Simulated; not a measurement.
AlSiH$_{3}$Cl$_{2}$: geometry relaxation

The run: geometry relaxation of AlSiH$_{3}$Cl$_{2}$. Method and program: HF/cc-pVDZ, RHF.

Figures and captions count atoms from 1; the log counts them from 0 in places.

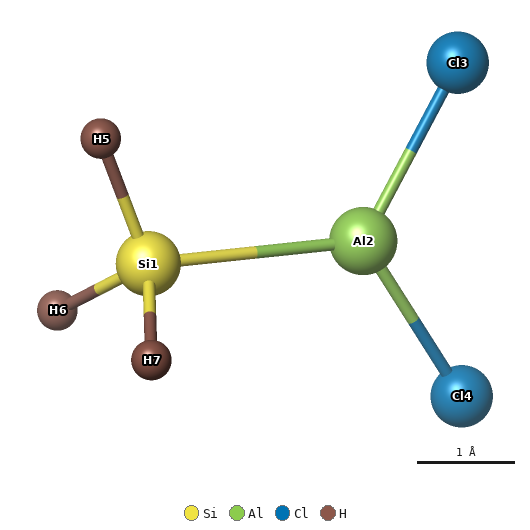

Figure 1. The input geometry (ball-and-stick view, seen at a tilt; atoms are numbered from 1 in the order of the input). Sticks mark near contacts.

Input file
```yaml
crystal:
  periodic: [false, false, false]
  atoms:
    - {symbol: Si, position_ang: [-0.434800, 0.999700, -0.278300]}
    - {symbol: Al, position_ang: [0.497800, -1.172400, 0.296300]}
    - {symbol: Cl, position_ang: [2.290200, -1.318600, 1.363300]}
    - {symbol: Cl, position_ang: [-0.432100, -2.964700, -0.245300]}
    - {symbol: H, position_ang: [0.429312, 2.102124, 0.218864]}
    - {symbol: H, position_ang: [-0.566311, 1.114091, -1.756169]}
    - {symbol: H, position_ang: [-1.788895, 1.135197, 0.324028]}
basis:
  gaussian:
    orbitals: cc-pVDZ
relax: {}
hamiltonian:
  xc: hf
```

Command:
```bash
dft run job.yaml --threads 1 --pin off --max-ram 2610MiB --events-out events.jsonl --progress --plain --runs-dir runs
```

Log
```
The last accepted step is kept in runs//last_step.txt (removed where the run ends without a failure and the disk answers)
Functional definition: HF
  name "HF"
  exchange = exact_x
  correlation = 0
975 factors; integrals over basis functions are off by at most 4.4e-4 eV
mean field evaluation 1: about -39502.6205 eV, gradient 1.8e1 eV
mean field evaluation 2: about -39502.6214 eV, gradient 1.8e1 eV
mean field evaluation 4: about -39504.1161 eV, gradient 1.8e0 eV
mean field evaluation 8: about -39504.1383 eV, gradient 3.9e-4 eV
mean field -39504.13832040 eV, -1451.7503064081 hartree, gradient 8.4e-6 eV, S^2 0.000000; 0 other end points of the search recorded, 0 dependent functions left out
the calculation of the forces begins
reference -39504.13832040 eV, -1451.7503064081 hartree; 32, 32 occupied and 55, 55 virtual orbitals, 975 factors
relax step   1: F+E_penalty+E_count = -39504.13832040 eV  Δ(F+E_penalty+E_count) = +0.000e0 eV  max|allowed force component| = 5.291e-1 eV/Å  Δτ_max = 0.0000 Å  (26 SCF iters, accepted)
these checks for a lower state are left out or cut short: starts, cluster_reference, orbital_swaps, neighbouring_geometries, increment
975 factors; integrals over basis functions are off by at most 4.5e-4 eV
mean field evaluation 16: about -39504.1631 eV, gradient 2.0e-5 eV
mean field -39504.16310430 eV, -1451.7512171995 hartree, gradient 2.0e-5 eV, S^2 0.000000; 0 other end points of the search recorded, 0 dependent functions left out
the calculation of the forces begins
reference -39504.16310430 eV, -1451.7512171995 hartree; 32, 32 occupied and 55, 55 virtual orbitals, 975 factors
relax step   2: F+E_penalty+E_count = -39504.16310430 eV  Δ(F+E_penalty+E_count) = -2.478e-2 eV  max|allowed force component| = 1.076e-1 eV/Å  Δτ_max = 0.0662 Å  (21 SCF iters, accepted)
these checks for a lower state are left out or cut short: starts, cluster_reference, orbital_swaps, neighbouring_geometries, increment
975 factors; integrals over basis functions are off by at most 4.5e-4 eV
mean field -39504.16432629 eV, -1451.7512621068 hartree, gradient 1.2e-5 eV, S^2 0.000000; 0 other end points of the search recorded, 0 dependent functions left out
the calculation of the forces begins
reference -39504.16432629 eV, -1451.7512621068 hartree; 32, 32 occupied and 55, 55 virtual orbitals, 975 factors
relax step   3: F+E_penalty+E_count = -39504.16432629 eV  Δ(F+E_penalty+E_count) = -1.222e-3 eV  max|allowed force component| = 2.120e-2 eV/Å  Δτ_max = 0.0156 Å  (22 SCF iters, accepted)
these checks for a lower state are left out or cut short: starts, cluster_reference, orbital_swaps, neighbouring_geometries, increment
975 factors; integrals over basis functions are off by at most 4.5e-4 eV
mean field -39504.16449474 eV, -1451.7512682971 hartree, gradient 2.6e-5 eV, S^2 0.000000; 0 other end points of the search recorded, 0 dependent functions left out
the calculation of the forces begins
reference -39504.16449474 eV, -1451.7512682971 hartree; 32, 32 occupied and 55, 55 virtual orbitals, 975 factors
relax step   4: F+E_penalty+E_count = -39504.16449474 eV  Δ(F+E_penalty+E_count) = -1.684e-4 eV  max|allowed force component| = 2.128e-2 eV/Å  Δτ_max = 0.0103 Å  (21 SCF iters, accepted)
these checks for a lower state are left out or cut short: starts, cluster_reference, orbital_swaps, neighbouring_geometries, increment
975 factors; integrals over basis functions are off by at most 4.5e-4 eV
mean field -39504.16455729 eV, -1451.7512705958 hartree, gradient 2.6e-5 eV, S^2 0.000000; 0 other end points of the search recorded, 0 dependent functions left out
the calculation of the forces begins
reference -39504.16455729 eV, -1451.7512705958 hartree; 32, 32 occupied and 55, 55 virtual orbitals, 975 factors
relax step   5: F+E_penalty+E_count = -39504.16455729 eV  Δ(F+E_penalty+E_count) = -6.255e-5 eV  max|allowed force component| = 9.589e-3 eV/Å  Δτ_max = 0.0055 Å  (21 SCF iters, accepted)
975 factors; integrals over basis functions are off by at most 4.5e-4 eV
mean field evaluation 32: about -39504.1634 eV, gradient 1.3e-2 eV
```

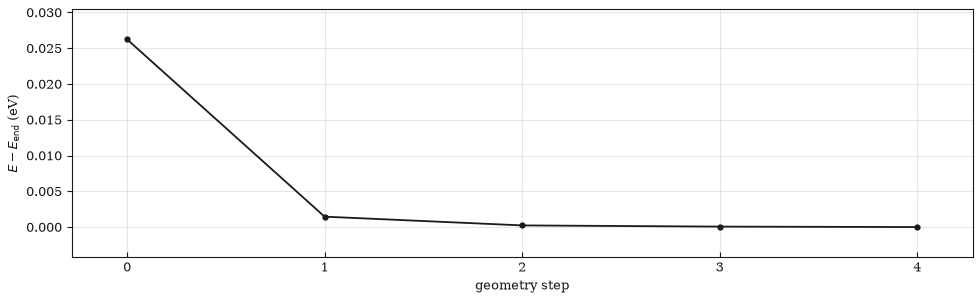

Figure 2. Progress of the relaxation, step by step (the first geometry is step 0 here and step 1 in the log).

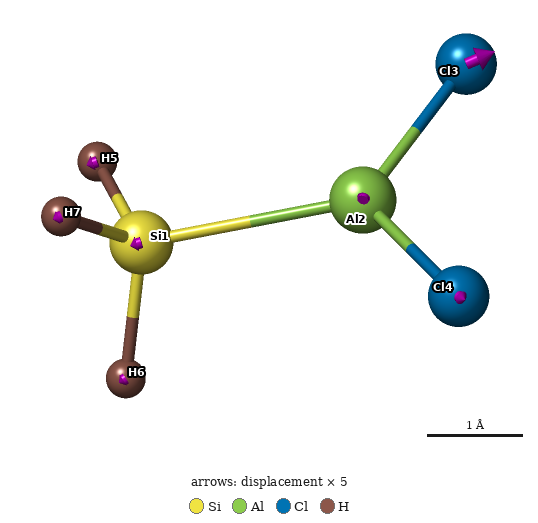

Figure 3. The starting structure with the displacements as pink arrows, magnified 5 times (ball-and-stick view, seen at a tilt). The two geometries are laid on each other by the best rigid fit. Cl3 moves most after the best rigid fit: 0.067 Å. By element the largest moves are Cl 0.067 Å, Si 0.025 Å, H 0.025 Å, Al 0.019 Å. Among the contacts that change: Al2–Cl4 2.091 → 2.126 Å, Al2–Cl3 2.091 → 2.125 Å, Si1–Al2 2.433 → 2.461 Å. The energy falls by 0.026 eV in 4 geometry steps. Largest force component: 0.53 eV/Å at the start, 0.0096 eV/Å at the end. (Atoms are counted from 1 in the order of the input.)

```
mean field -39504.16455729 eV, -1451.7512705958 hartree, gradient 2.6e-5 eV, S^2 0.000000; 1 other end points of the search recorded, 0 dependent functions left out
the calculation of the forces begins
reference -39504.16455729 eV, -1451.7512705958 hartree; 32, 32 occupied and 55, 55 virtual orbitals, 975 factors
Total energy: -39504.16455729 eV, -1451.7512705958 hartree
Atom 0 at    -0.448677     1.019193    -0.286055 Å, force    -0.000153     0.008875    -0.000347 eV/Å
Atom 1 at     0.514505    -1.167089     0.304564 Å, force     0.003186    -0.009589     0.001964 eV/Å
Atom 2 at     2.331106    -1.365009     1.388324 Å, force    -0.001388    -0.000454    -0.000806 eV/Å
Atom 3 at    -0.438475    -2.984668    -0.248673 Å, force    -0.000398     0.003536    -0.000245 eV/Å
Atom 4 at     0.415989     2.121418     0.210799 Å, force    -0.001919     0.002855    -0.001189 eV/Å
Atom 5 at    -0.576772     1.124526    -1.765035 Å, force     0.000837    -0.002601    -0.000428 eV/Å
Atom 6 at    -1.802470     1.147041     0.318798 Å, force    -0.000164    -0.002622     0.001051 eV/Å
Dipole moment:    -0.152912     0.371359    -0.094183 e Å
```

Trajectory as extended XYZ (Å, eV, eV/Å), 5 frames, from step=1 to step=5
```
7
Properties=species:S:1:pos:R:3:forces:R:3 step=1 energy=-39504.13832
Si   -0.4348    0.9997   -0.2783   -0.1432   0.2126  -0.0806
Al    0.4978   -1.1724    0.2963   -0.1045   0.3673  -0.0738
Cl    2.2902   -1.3186    1.3633    0.5291  -0.0894   0.3179
Cl   -0.4321   -2.9647   -0.2453   -0.2682  -0.5166  -0.1538
H     0.4293    2.1021    0.2189    0.0136  -0.0006   0.0072
H    -0.5663    1.1141   -1.7562   -0.0038   0.0115  -0.0228
H    -1.7889    1.1352    0.3240   -0.0230   0.0152   0.0059
7
Properties=species:S:1:pos:R:3:forces:R:3 step=2 energy=-39504.16310
Si   -0.4543    1.0141   -0.2888    0.0297   0.0224   0.0161
Al    0.5183   -1.1755    0.3063   -0.0547   0.1076  -0.0284
Cl    2.3341   -1.3603    1.3899    0.0162  -0.0052   0.0087
Cl   -0.4332   -2.9895   -0.2457   -0.0183  -0.0606  -0.0114
H     0.4213    2.1057    0.2142   -0.0062   0.0084  -0.0039
H    -0.5830    1.1384   -1.7670    0.0143  -0.0347   0.0111
H    -1.8079    1.1625    0.3139    0.0189  -0.0380   0.0078
7
Properties=species:S:1:pos:R:3:forces:R:3 step=3 energy=-39504.16433
Si   -0.4485    1.0206   -0.2859   -0.0004  -0.0172   0.0003
Al    0.5089   -1.1718    0.3015    0.0092   0.0212   0.0044
Cl    2.3271   -1.3553    1.3858   -0.0013  -0.0116  -0.0004
Cl   -0.4360   -2.9947   -0.2473   -0.0004   0.0103   0.0000
H     0.4201    2.1194    0.2132   -0.0080  -0.0091  -0.0043
H    -0.5746    1.1273   -1.7654   -0.0052   0.0031   0.0090
H    -1.8018    1.1499    0.3208    0.0060   0.0032  -0.0090
7
Properties=species:S:1:pos:R:3:forces:R:3 step=4 energy=-39504.16449
Si   -0.4487    1.0195   -0.2860   -0.0079   0.0187  -0.0050
Al    0.5128   -1.1674    0.3036    0.0066  -0.0213   0.0040
Cl    2.3294   -1.3653    1.3873    0.0025   0.0036   0.0015
Cl   -0.4353   -2.9887   -0.2468   -0.0041   0.0116  -0.0025
H     0.4166    2.1213    0.2111   -0.0010  -0.0020  -0.0005
H    -0.5770    1.1267   -1.7650    0.0021  -0.0053   0.0011
H    -1.8026    1.1493    0.3185    0.0018  -0.0053   0.0015
7
Properties=species:S:1:pos:R:3:forces:R:3 step=5 energy=-39504.16456
Si   -0.4487    1.0192   -0.2861   -0.0002   0.0089  -0.0003
Al    0.5145   -1.1671    0.3046    0.0032  -0.0096   0.0020
Cl    2.3311   -1.3650    1.3883   -0.0014  -0.0005  -0.0008
Cl   -0.4385   -2.9847   -0.2487   -0.0004   0.0035  -0.0002
H     0.4160    2.1214    0.2108   -0.0019   0.0029  -0.0012
H    -0.5768    1.1245   -1.7650    0.0008  -0.0026  -0.0004
H    -1.8025    1.1470    0.3188   -0.0002  -0.0026   0.0011
```

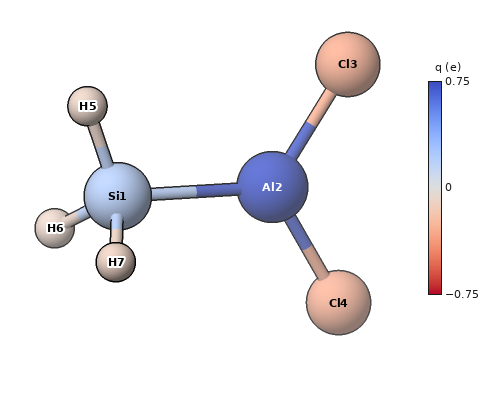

Figure 4. Mulliken charges, as the colour of each atom (ball-and-stick view, seen at a tilt; atoms are numbered from 1 in the order of the input). By element: Si +0.18, Al +0.71, Cl −0.32 and H −0.09 e.

Results in brief

| quantity | value |
| --- | --- |
| outcome | converged |
| total energy | −1451.751271 hartree |
| basis functions | 87 |
| largest force | 0.010 eV/Å |
| SCF solution under orbital rotations | stable |
| dipole moment | 1.98 D |
| hardware | 1 thread of Arm Neoverse V1, 24 GiB of memory available, shared host |
| wall time | 14 s |
| peak memory | 0.18 GiB |
